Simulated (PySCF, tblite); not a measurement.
# C4H12AlAs: geometry, infrared bands and NMR shifts

Aim: predict the infrared bands and NMR shifts of C4H12AlAs (`[AsH3+][AlH2-][CH]1CCC1`).

Computed with tblite 0.8.0 and PySCF 2.14.0, with density-fitted response routines of our own, on a single molecule in the gas phase. Atoms count from 0, in the outputs and in this text.

### 1 Starting geometry

18 atoms, charge 0, multiplicity 1; geometry from: force field or distance geometry start.

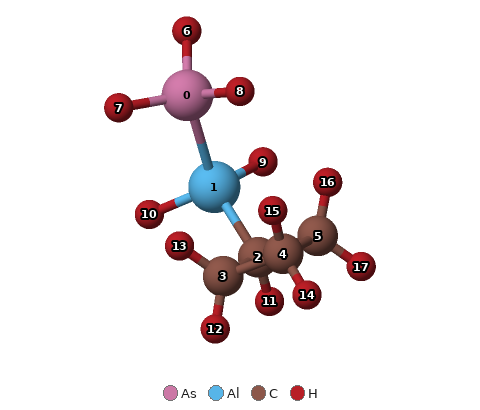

The starting geometry (arsenic pink, aluminium blue, carbon brown, hydrogen red), atoms numbered; sticks join atoms by distance.

### 2 Geometry optimisation with GFN2-xTB

Job settings and geometry (Å):

```
{"job": {"kind": "relax", "xc": "GFN2-xTB", "basis": "xTB"}, "charge": 0, "multiplicity": 1}
As     2.210400     0.477800     1.248200
Al     1.408500    -1.016100    -0.522800
C     -0.525200    -0.661200    -0.883000
C     -0.885000     0.824100    -1.077000
C     -1.788800     0.752500     0.162000
C     -1.443800    -0.715900     0.338700
H      3.379000    -0.199600     2.015800
H      2.696200     1.817800     0.596800
H      1.023900     0.775100     2.228400
H      1.582500    -2.536000    -0.033900
H      2.258100    -0.772900    -1.844300
H     -0.936700    -1.282000    -1.716500
H     -1.459100     1.005400    -1.994700
H     -0.024700     1.511700    -0.926900
H     -2.862700     0.919600    -0.094600
H     -1.421400     1.390500     1.001900
H     -0.901600    -0.898800     1.300800
H     -2.318400    -1.385600     0.189400
```

Command:

```bash
OMP_NUM_THREADS=1 python probes_run.py task.json out
```

One launch serves the whole session: the jobs run in the order shown.

The program printed:

```text
step      E/eV     max force
  0    -490.57355    2.536
  1    -490.81807    2.093
  2    -491.43069    1.553
  3    -491.66634    0.965
  4    -491.81718    0.616
  5    -491.85866    0.479
  6    -491.89466    0.352
  7    -491.90739    0.329
  8    -491.91890    0.293
  9    -491.92859    0.243
 10    -491.93822    0.239
 11    -491.94788    0.255
 12    -491.95764    0.239
 13    -491.96629    0.242
 14    -491.97345    0.206
 15    -491.97932    0.183
 16    -491.98422    0.158
 17    -491.98797    0.129
 18    -491.99097    0.125
 19    -491.99417    0.135
 20    -491.99829    0.223
 21    -492.00324    0.242
 22    -492.00846    0.163
 23    -492.01390    0.180
 24    -492.02014    0.222
 25    -492.02699    0.231
 26    -492.03331    0.197
 27    -492.03810    0.143
 28    -492.04171    0.180
 29    -492.04479    0.170
 30    -492.04718    0.126
 31    -492.04885    0.090
 32    -492.05016    0.092
 33    -492.05149    0.101
 34    -492.05301    0.117
 35    -492.05462    0.118
 36    -492.05615    0.122
 37    -492.05749    0.084
 38    -492.05867    0.090
 39    -492.05977    0.080
 40    -492.06093    0.132
 41    -492.06235    0.151
 42    -492.06411    0.119
 43    -492.06599    0.109
 44    -492.06761    0.097
 45    -492.06878    0.106
 46    -492.06959    0.092
 47    -492.07028    0.073
 48    -492.07093    0.063
 49    -492.07163    0.078
 50    -492.07265    0.114
 51    -492.07425    0.128
 52    -492.07638    0.128
 53    -492.07863    0.120
 54    -492.08060    0.123
 55    -492.08223    0.104
 56    -492.08356    0.077
 57    -492.08450    0.088
 58    -492.08502    0.061
 59    -492.08528    0.031
 60    -492.08544    0.031
 61    -492.08558    0.035
 62    -492.08572    0.034
 63    -492.08589    0.036
 64    -492.08606    0.022
 65    -492.08618    0.027
 66    -492.08630    0.031
 67    -492.08647    0.039
 68    -492.08672    0.044
 69    -492.08706    0.040
 70    -492.08740    0.037
 71    -492.08760    0.027
 72    -492.08770    0.019
 73    -492.08778    0.021
 74    -492.08786    0.020
 75    -492.08797    0.031
 76    -492.08811    0.037
 77    -492.08826    0.032
 78    -492.08837    0.023
 79    -492.08843    0.018
 80    -492.08847    0.017
 81    -492.08852    0.022
 82    -492.08859    0.025
 83    -492.08871    0.025
 84    -492.08887    0.028
 85    -492.08903    0.039
 86    -492.08918    0.037
 87    -492.08933    0.029
 88    -492.08951    0.033
 89    -492.08976    0.044
 90    -492.09007    0.047
 91    -492.09036    0.037
 92    -492.09061    0.038
 93    -492.09082    0.033
 94    -492.09101    0.040
 95    -492.09117    0.044
 96    -492.09130    0.033
 97    -492.09141    0.025
 98    -492.09149    0.019
 99    -492.09156    0.024
100    -492.09162    0.024
101    -492.09166    0.020
102    -492.09170    0.013
103    -492.09175    0.014
104    -492.09178    0.016
105    -492.09185    0.023
106    -492.09194    0.028
107    -492.09203    0.025
108    -492.09210    0.015
109    -492.09216    0.020
110    -492.09223    0.023
111    -492.09232    0.032
112    -492.09244    0.035
113    -492.09258    0.027
114    -492.09272    0.028
115    -492.09282    0.023
116    -492.09288    0.014
117    -492.09291    0.011
118    -492.09293    0.013
119    -492.09295    0.014
120    -492.09297    0.010
121    -492.09299    0.010
122    -492.09302    0.021
123    -492.09306    0.029
124    -492.09317    0.035
125    -492.09326    0.027
126    -492.09334    0.017
127    -492.09341    0.020
128    -492.09348    0.022
129    -492.09356    0.026
130    -492.09366    0.025
131    -492.09375    0.022
132    -492.09380    0.018
133    -492.09384    0.014
134    -492.09386    0.014
135    -492.09389    0.011
136    -492.09392    0.019
137    -492.09395    0.016
138    -492.09398    0.017
139    -492.09403    0.016
140    -492.09409    0.025
141    -492.09417    0.029
142    -492.09424    0.025
143    -492.09430    0.019
144    -492.09434    0.016
145    -492.09438    0.014
146    -492.09441    0.013
147    -492.09443    0.010
148    -492.09444    0.010
149    -492.09446    0.008
```

Along the way: (not every step is listed)

```tsv
step	energy from step 0 (eV)	largest force (eV/Å)
0	0.0000	2.5356
1	-0.2445	2.0934
2	-0.8571	1.5534
3	-1.0928	0.9654
4	-1.2436	0.6160
5	-1.2851	0.4790
6	-1.3211	0.3522
7	-1.3338	0.3290
8	-1.3453	0.2934
21	-1.4297	0.2419
34	-1.4795	0.1173
47	-1.4967	0.0732
60	-1.5119	0.0313
73	-1.5142	0.0205
86	-1.5156	0.0367
99	-1.5180	0.0242
112	-1.5189	0.0348
125	-1.5197	0.0270
138	-1.5204	0.0171
144	-1.5208	0.0155
145	-1.5208	0.0144
146	-1.5209	0.0125
147	-1.5209	0.0105
148	-1.5209	0.0096
149	-1.5209	0.0081
```

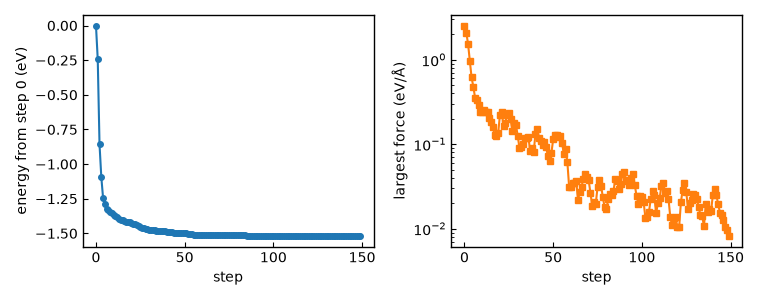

Energy and force, step by step.

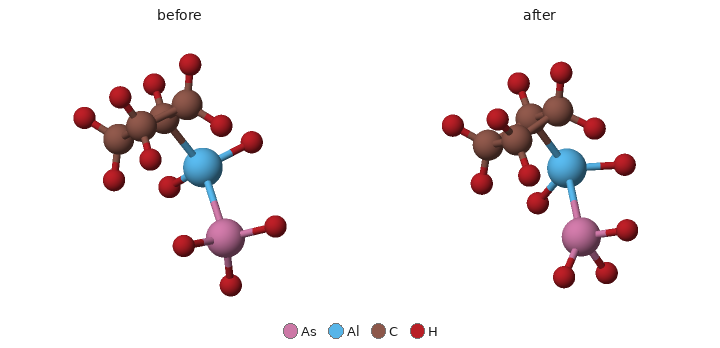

The geometry before (left) and after (right).

Close pairs (by a distance rule), those that changed most:

```tsv
bond	before (Å)	after (Å)	change (Å)
As0–Al1	2.452	2.620	+0.168
As0–H7	1.567	1.488	-0.079
As0–H6	1.554	1.482	-0.072
As0–H8	1.567	1.499	-0.068
Al1–H9	1.606	1.565	-0.041
C4–H14	1.117	1.090	-0.027
C2–C5	1.529	1.554	+0.024
C5–H17	1.112	1.089	-0.023
```

The next job starts from the end point, and lists it.

### 3 Vibrational analysis with GFN2-xTB

Job settings and geometry (Å):

```
{"job": {"kind": "ir", "xc": "GFN2-xTB", "basis": "xTB"}, "charge": 0, "multiplicity": 1}
As     1.714362     0.459651     1.252180
Al     1.279081    -1.252645    -0.682673
C     -0.641096    -0.785711    -1.060506
C     -0.837506     0.751892    -1.161118
C     -1.550762     0.748562     0.194062
C     -1.446978    -0.777470     0.267892
H      3.117988     0.075903     1.531294
H      2.150302     1.807001     0.795003
H      1.533895     0.972056     2.649701
H      1.643318    -2.502527     0.185246
H      2.435685    -0.559087    -1.493281
H     -1.194415    -1.304759    -1.852244
H     -1.459347     1.084258    -1.991100
H      0.100747     1.327161    -1.176930
H     -2.569204     1.135463     0.172972
H     -0.996143     1.269648     0.987169
H     -0.883216    -1.149845     1.138521
H     -2.405470    -1.293235     0.232156
```

The program printed:

```text
mode    cm-1     km/mol
  1      34.9      0.46
  2      75.6      0.59
  3      98.1      1.15
  4     107.9      0.52
  5     133.4      0.21
  6     157.3      0.12
  7     171.2      0.44
  8     196.3      5.87
  9     224.3      4.49
 10     376.2      7.56
 11     445.6     72.51
 12     522.9     16.08
 13     615.0    610.92
 14     717.9    335.95
 15     749.9     46.08
 16     790.9      2.49
 17     819.2      3.39
 18     939.7     90.71
 19     951.2    245.20
 20     985.6      2.59
 21     990.6      4.98
 22     998.6    107.39
 23    1014.0     24.22
 24    1017.1     74.08
 25    1055.6      0.14
 26    1073.2      1.36
 27    1166.6      1.13
 28    1178.8      0.02
 29    1204.6      3.82
 30    1218.5      0.83
 31    1233.2      0.76
 32    1250.4      0.59
 33    1262.9      0.12
 34    1455.9      0.20
 35    1463.2      1.36
 36    1477.9      0.08
 37    1647.8    314.82
 38    1688.5    306.66
 39    1921.5    688.79
 40    2003.8    561.57
 41    2055.8    411.75
 42    2816.7     53.75
 43    2834.1     42.62
 44    2864.9    149.10
 45    2896.2     45.37
 46    2983.1     19.07
 47    2990.1     46.50
 48    2999.1     87.13
```

Which atoms move in the most intense modes:

```tsv
cm⁻¹	km/mol	atoms
615	610.9	H10 41 %, H9 37 %, Al1 12 %
718	335.9	H10 42 %, H9 39 %
951	245.2	H6 33 %, H8 32 %, H7 23 %
1648	314.8	H10 96 %
1688	306.7	H9 96 %
1922	688.8	H8 99 %
2004	561.6	H7 97 %
2056	411.8	H6 98 %
```

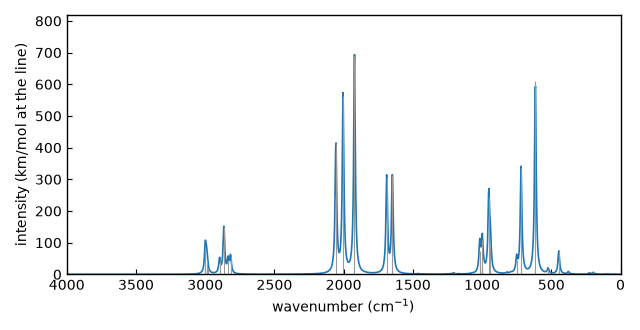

The infrared spectrum from these modes, unscaled. Lines are broadened to a width of 14 cm⁻¹ (Lorentzian).

### 4 NMR shieldings: PBE0/pcSseg-1

Settings changed since step 3:

```diff
@@ -1,2 +1,2 @@
-{"job": {"kind": "ir", "xc": "GFN2-xTB", "basis": "xTB"}, "charge": 0, "multiplicity": 1}
+{"job": {"kind": "nmr", "xc": "PBE0", "basis": "pcSseg-1"}, "charge": 0, "multiplicity": 1}
 As     1.714362     0.459651     1.252180
```

Level: GIAO PBE0/pcSseg-1 NMR shielding, non-relativistic, gas phase.

The program printed:

```text
coarse grid: 64072 points
cycle   1  E = -2636.9635593276  dE = -4.164e-01  |g| = 8.040e-01  |ddm| = 3.791e+00
cycle   2  E = -2636.9365804013  dE =  2.698e-02  |g| = 7.494e-01  |ddm| = 1.066e+00
cycle   3  E = -2637.0239646024  dE = -8.738e-02  |g| = 1.503e-01  |ddm| = 7.515e-01
cycle   4  E = -2637.0293589488  dE = -5.394e-03  |g| = 4.264e-02  |ddm| = 1.666e-01
cycle   5  E = -2637.0296431927  dE = -2.842e-04  |g| = 6.252e-03  |ddm| = 3.871e-02
cycle   6  E = -2637.0296507161  dE = -7.523e-06  |g| = 1.227e-03  |ddm| = 7.909e-03
final grid: 134264 points
cycle   7  E = -2637.0296665423  dE = -5.166e-08  |g| = 1.302e-03  |ddm| = 3.976e-03
cycle   8  E = -2637.0296664189  dE =  1.235e-07  |g| = 1.548e-03  |ddm| = 3.311e-03
cycle   9  E = -2637.0296670300  dE = -6.112e-07  |g| = 1.090e-04  |ddm| = 1.659e-03
cycle  10  E = -2637.0296670332  dE = -3.163e-09  |g| = 1.978e-05  |ddm| = 1.338e-04
cycle  11  E = -2637.0296670333  dE = -8.004e-11  |g| = 4.188e-06  |ddm| = 2.302e-05
converged SCF energy = -2637.0296670333

GIAO shielding tensors (ppm)
atom      isotropic    diamagn.    paramagn.     s11        s22        s33       span
  0 As    1899.476    2877.959    -978.483   1858.070   1893.337   1947.022     88.952
  1 Al     380.909     793.744    -412.835    334.911    376.421    431.393     96.482
  2 C      172.767     251.620     -78.853    149.364    183.694    185.244     35.880
  3 C      160.706     248.466     -87.760    150.943    153.391    177.785     26.843
  4 C      165.118     250.461     -85.342    151.033    161.461    182.862     31.829
  5 C      159.791     248.571     -88.780    149.639    151.635    178.101     28.462
  6 H       28.930      28.534       0.396     21.661     22.675     42.454     20.792
  7 H       28.584      29.585      -1.000     21.741     22.354     41.658     19.918
  8 H       28.253      28.473      -0.220     21.010     22.014     41.734     20.725
  9 H       26.973      28.315      -1.342     23.136     25.529     32.254      9.118
 10 H       26.910      28.444      -1.534     22.706     25.817     32.206      9.500
 11 H       29.660      30.892      -1.232     26.469     26.982     35.527      9.058
 12 H       29.141      30.486      -1.345     25.831     26.419     35.173      9.342
 13 H       29.507      31.359      -1.852     25.312     30.007     33.202      7.891
 14 H       29.244      29.996      -0.753     25.986     26.214     35.532      9.546
 15 H       29.829      31.869      -2.040     24.984     31.304     33.199      8.215
 16 H       29.589      30.704      -1.115     25.660     29.846     33.262      7.602
 17 H       29.117      30.338      -1.221     25.841     26.437     35.072      9.231
```

Wall time 32 s (1 thread of Arm Neoverse V2, shared host); peak memory 0.99 GiB.

Shifts follow as δ = σ(reference) − σ, with reference shieldings (ppm) from runs at the same level and on the same kind of geometry: 1H TMS 31.72, 13C TMS 186.9, 27Al AlH4- 490.0, 75As AsH3 1989. The references are single molecules in the gas phase. Shifts against hydride references such as AlH4− lie on their own scale. Atoms listed in one row are averaged.

```tsv
atoms	environment	σ (ppm)	δ (ppm)
C3, C5	sp3 CH2 in a ring	160.2	26.7
C4	sp3 CH2 in a ring	165.1	21.8
C2	sp3 CH bonded to Al	172.8	14.2
H9, H10	hydrogen on an aluminium bonded to C, As	26.94	4.78
H6, H7, H8	hydrogen on an arsenic bonded to Al	28.59	3.13
H12, H17	hydrogen on an sp3 CH2 in a ring	29.13	2.59
H14	hydrogen on an sp3 CH2 in a ring	29.24	2.47
H13, H16	hydrogen on an sp3 CH2 in a ring	29.55	2.17
H11	hydrogen on an sp3 CH bonded to Al	29.66	2.06
H15	hydrogen on an sp3 CH2 in a ring	29.83	1.89
As0	arsenic bonded to Al, 3 H	1899	89
Al1	aluminium bonded to C, As, 2 H	380.9	109.1
```

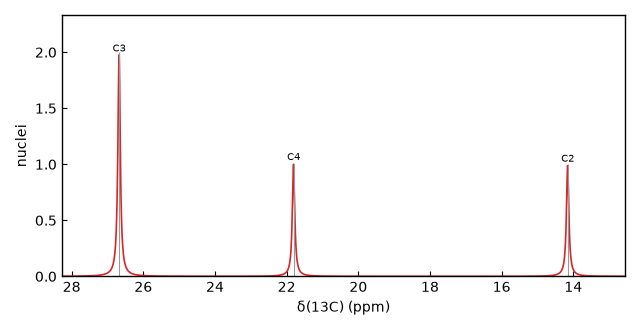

13C lines at the computed shifts, without couplings. Lines are broadened to a width of 0.08 ppm (Lorentzian).

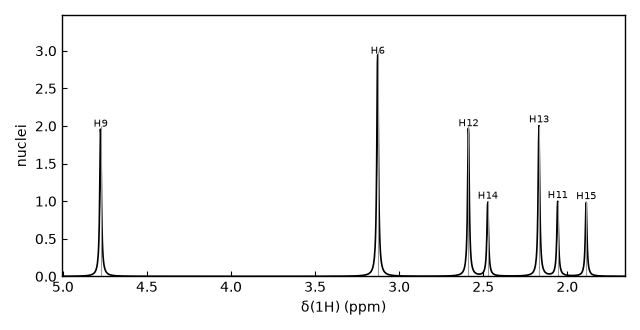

1H lines at the computed shifts, without couplings. Lines are broadened to a width of 0.01 ppm (Lorentzian).

Charges from the same density, by scheme (e):

```tsv
atoms	Mulliken	IAO	Hirshfeld	ESP fit
As0	-0.25	0.25	0.26	0.30
Al1	0.82	0.50	0.33	0.65
C2	-0.61	-0.45	-0.18	-0.45
C3, C5	-0.17	-0.25	-0.08	0.03
C4	-0.26	-0.26	-0.08	-0.09
```

IAO charges:

As0 0.25; Al1 0.50; C2 -0.45; C3 -0.25; C4 -0.26; C5 -0.25; H6 0.01; H7 0.00; H8 0.01; H9 -0.22; H10 -0.21; H11 0.14; H12 0.13; H13 0.11; H14 0.14; H15 0.11; H16 0.11; H17 0.13

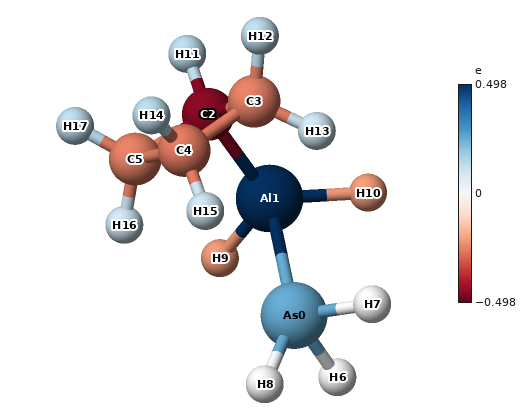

IAO charges, as colours on the atoms.

Mayer bond orders: As0–Al1 0.23, Al1–C2 0.77, C2–C3 1.00, C3–C4 1.04, C4–C5 1.04, C5–C2 1.00.

Ring of atoms C2, C3, C4, C5: NICS(0) 2.3, NICS(1) 0.6, NICS(1)zz 1.5 ppm (means of both faces).

The two faces differ (NICS(1)zz 4.5 and -1.5 ppm).

### 5 What came out

| quantity | value |
| --- | --- |
| strongest single infrared mode (GFN2-xTB) | 1922 cm⁻¹, 689 km/mol |
| zero-point energy (GFN2-xTB) | 82.7 kcal/mol |
| 13C shifts against TMS (PBE0/pcSseg-1, means over atoms taken as alike) | 26.7, 21.8, 14.2 ppm |
| 1H shifts against TMS (PBE0/pcSseg-1, means over atoms taken as alike) | 4.78, 3.13, 2.59, 2.47, 2.17, 2.06, 1.89 ppm |
| 75As shifts against AsH3 (PBE0/pcSseg-1) | 89 ppm |
| 27Al shifts against AlH4- (PBE0/pcSseg-1) | 109.1 ppm |

**Reading.** The optimisation took 149 steps and gained 1.521 eV; among the close pairs (by a distance rule), As0–Al1 changed most, from 2.452 to 2.620 Å. No mode is imaginary among the 48: a minimum at this level. The strongest single mode, at 1922 cm⁻¹, moves mainly H8. GFN2-xTB is a fitted tight-binding method: band positions and strengths are rough. Its intensities can rank the bands wrongly. At PBE0/pcSseg-1: Shielding is most anisotropic at Al1 (span 96 ppm, paramagnetic term -413 ppm). Spin-orbit coupling is left out, which matters for shieldings and couplings at and beside the heavy atoms.
